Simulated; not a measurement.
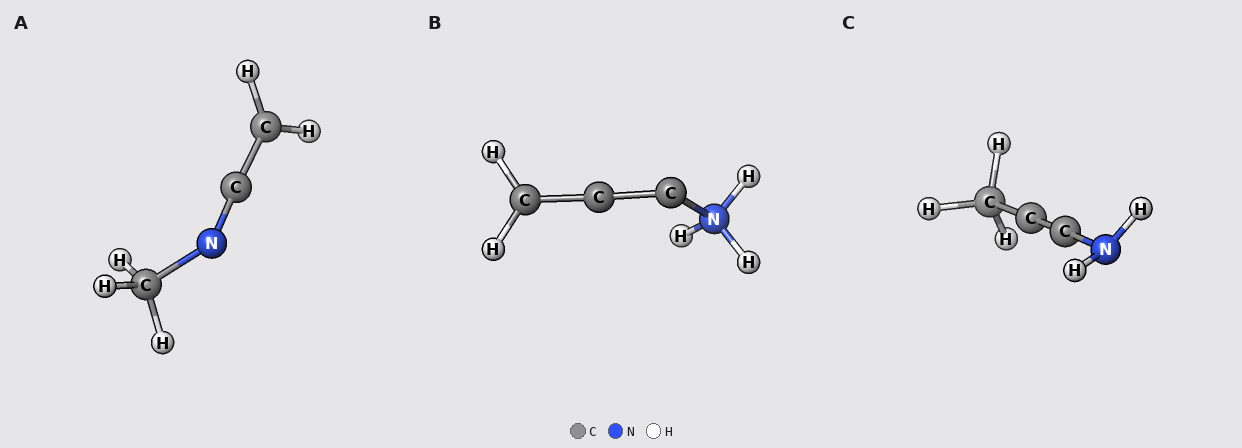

3 stationary structures of one formula. Geometries: PBE0-D4/def2-TZVP. Electronic energies: B3LYP-D4/def2-TZVPP, without zero-point energy. No frequency run is at hand to confirm each as a minimum. Each is one conformer, not always the lowest.

**Which is lowest in energy, and by how much?**

A is lowest; C lies 36.1 kJ/mol above it, B lies 250.3 kJ/mol above it.

Run times: 3 timed runs behind this (B3LYP-D4/def2-TZVPP; inputs of 9 atoms) needed 2.4 to 2.6 s of wall time each, on 2 threads of Arm Neoverse V1. The hosts were shared with other jobs. The program was a development build.
